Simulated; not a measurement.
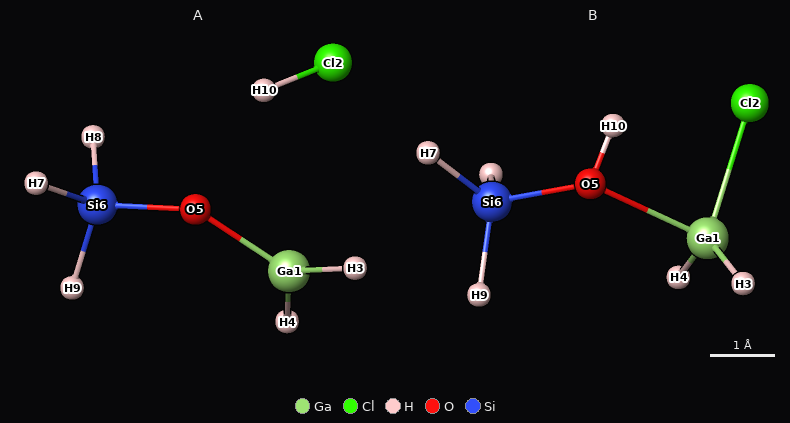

Two geometries of GaSiH6OCl, drawn at one scale. One is the start of a relaxation, the other its converged end. A ball-and-stick model, seen face on.

Level of theory: RKS PBE-D4/def2-SVP. (no spin polarisation; force threshold 0.03 eV/Å; at most 50 steps)

Q: Which geometry has the lower energy?

A: Structure B is the relaxed one. The run was meant to prepare an end point of a later path (reaction) calculation, from a guessed geometry; whether the relaxed structure still is that end point isn't judged here. Over 21 accepted moves (22 points after the start) the energy falls by 23.4 kcal/mol. The largest force component goes from 0.67 to 0.02 eV/Å. The line search rejected the trial step at point 10 of the run, counted from 0. The largest move after the best rigid fit is that of H10, 0.99 Å. By element the largest moves are H 0.99 Å, Cl 0.76 Å, Ga 0.70 Å, O 0.41 Å, Si 0.05 Å. Among the contacts that change: O5–H10 2.204 → 0.991 Å, Ga1–Cl2 3.434 → 2.247 Å, Cl2–H10 1.341 → 2.336 Å, Ga1–O5 1.807 → 2.156 Å. New bonds form, among them: Ga1–Cl2 (3.43 → 2.25 Å), O5–H10 (2.20 → 0.99 Å). Bonds break, among them: Cl2–H10 (1.34 → 2.34 Å). Among the angles between lasting bonds that change: H4–Ga1–O5 115.1° → 100.3°, H3–Ga1–O5 112.7° → 103.4°, Ga1–O5–Si6 134.9° → 125.7°. Among other motions, groups turn about O5–Si6 by about 35°. The run took 32 s on 4 threads of Arm Neoverse V1, on a shared host, peak memory 0.17 GiB.

Limits of the set-up: the start holds two separate molecules, 2.2 Å apart at their closest, whose relative position is a soft coordinate.
